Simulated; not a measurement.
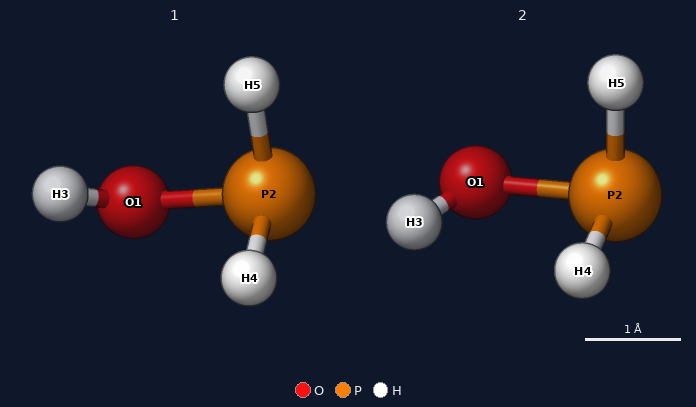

Two geometries of PH3O, drawn at one scale. One is the start of a relaxation, the other its converged end. The picture is a ball-and-stick view, seen from a free direction.

Computed with RHF/def2-TZVP. Settings: no spin polarisation; force threshold 0.015 eV/Å; at most 40 steps.

### Which one is relaxed?

Structure 1 is the relaxed one. The run was meant to prepare an end point of a later path (inversion) calculation, from a guessed geometry; whether the relaxed structure still is that end point isn't judged here. The atom that moves furthest after the best rigid fit is H3 (0.30 Å). Largest moves by element: H 0.30 Å, O 0.22 Å, P 0.03 Å. Among the contacts that change: P2–H4 1.340 → 1.412 Å, O1–P2 1.662 → 1.622 Å, O1–H3 0.914 → 0.942 Å, P2–H5 1.406 → 1.412 Å. Among the angles between lasting bonds that change: P2–O1–H3 110.2° → 116.7°. Among other motions, groups turn about O1–P2 by about 45°. The energy falls by 20.4 kJ/mol in 5 accepted moves (6 points after the start). The largest force component goes from 2 to 0.011 eV/Å. The line search rejected the trial step at point 2 of the run, counted from 0.

Time and hardware: the run behind this (5 atoms in its input) took 11 s (wall time) on one thread of Intel Xeon at 2.5 GHz (Skylake/Cascade Lake). Command: `dft run input.yaml --threads 1 --pin off --max-ram 2048MiB --backend cpu --events-out ev --progress --plain --runs-dir out`. The host was shared, and the program was a development build.
